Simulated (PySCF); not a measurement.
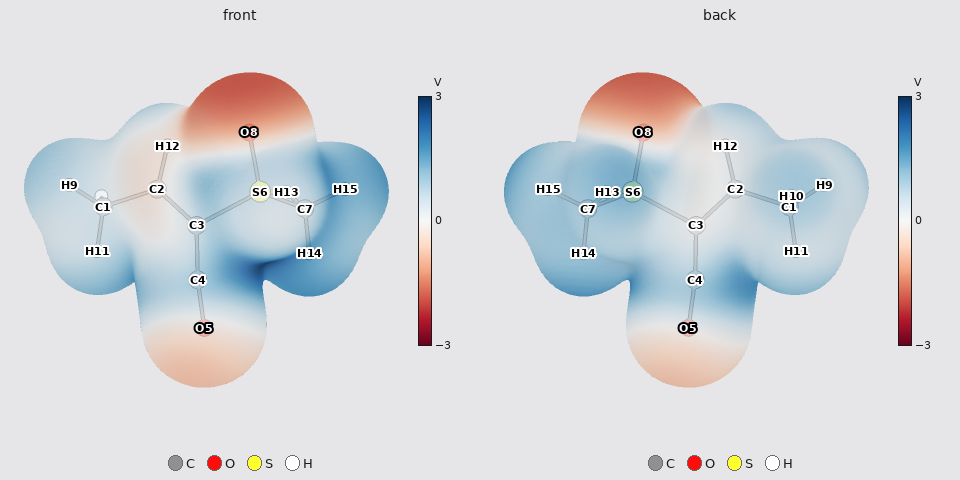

Figure. C$_{5}$H$_{7}$O$_{2}$S (doublet). The electrostatic potential painted on the density surface at 0.004 e/bohr³, seen from the front and from behind; red is negative and blue positive.

Geometry: GFN2-xTB.

Method: UKS B3LYP, pcH-1 on C H O S, non-relativistic, mean-field spin-orbit, GIAO (PySCF).

```xyz
15

C     2.4634    0.0586    0.2502
C     1.0355    0.1567    0.6444
C     0.0257    0.6020   -0.1906
C     0.0229    1.0406   -1.4313
O    -0.1070    1.3778   -2.5491
S    -1.6866    0.6950    0.5909
C    -2.2954   -0.8355   -0.2447
O    -1.4746    0.3225    1.9807
H     3.0908    0.5995    0.9612
H     2.7973   -0.9823    0.2593
H     2.6276    0.4650   -0.7450
H     0.7470   -0.1328    1.6420
H    -1.6274   -1.6587   -0.0161
H    -2.3347   -0.6528   -1.3126
H    -3.2888   -1.0476    0.1387
```

**Which sites attract a positive test charge, and which a negative one?**

A positive charge is drawn to the negative regions and a negative charge to the positive ones. The most negative region (about −1.9 V) lies over O8, the most positive (about +2.7 V) over C4 and S6. O8 is a likely acceptor of a hydrogen bond.

Run time: the PySCF run behind this (15 atoms in its input) took 1.9 min on one thread of Arm Neoverse V2, with a peak memory of 0.97 GiB. The host was shared with other jobs, which can slow a run.
